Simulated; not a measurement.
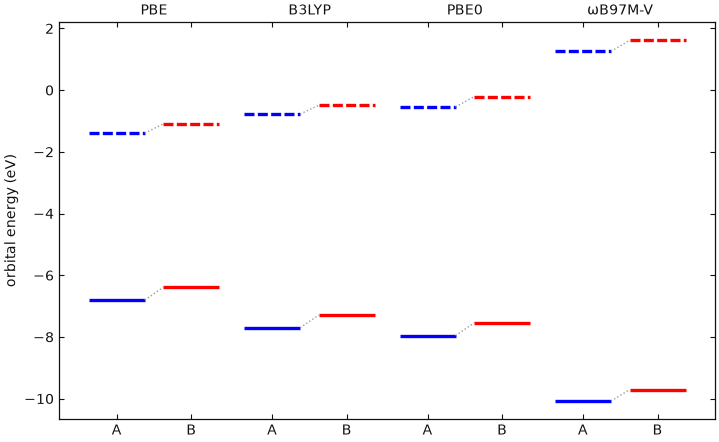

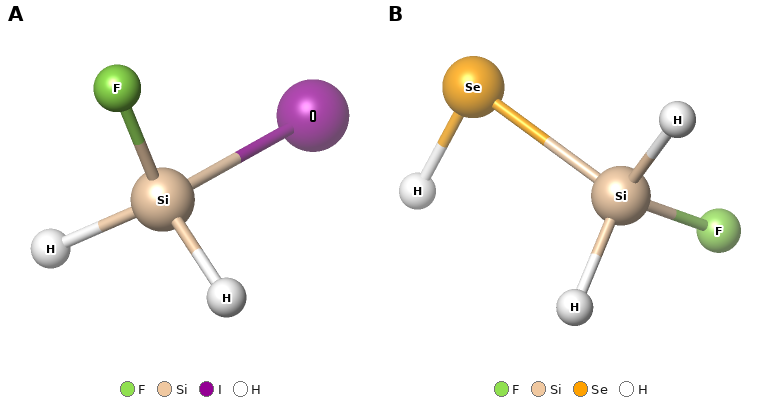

One change: A, SiH₂IF (SMILES F[SiH2]I), becomes B, SiH₃SeF (SMILES F[SiH2][SeH]). I on Si is replaced by SeH. HOMO (solid) and LUMO (dashed) computed in def2-TZVPP at PBE0-D4/def2-TZVP geometries, both minima by their frequencies, gas phase. Empty levels above zero depend strongly on the basis.

**What does the change do to HOMO and LUMO?**

PBE: the HOMO rises by 0.42 eV, the LUMO rises by 0.30 eV, and the separation goes from 5.41 to 5.30 eV. B3LYP: the HOMO rises by 0.42 eV, the LUMO rises by 0.29 eV, and the separation goes from 6.93 to 6.80 eV. PBE0: the HOMO rises by 0.41 eV, the LUMO rises by 0.33 eV, and the separation goes from 7.41 to 7.33 eV. ωB97M-V: the HOMO rises by 0.37 eV, the LUMO rises by 0.35 eV, and the separation goes from 11.34 to 11.32 eV.

**Do the functionals agree on the effect?**

They agree on the direction for both levels; the HOMO shift lies between 0.37 and 0.42 eV and the LUMO shift between 0.29 and 0.35 eV, while the separations themselves differ by up to 6.0 eV between functionals.

Note: core potentials past krypton; spin-orbit coupling is left out, and with I it can shift these values.
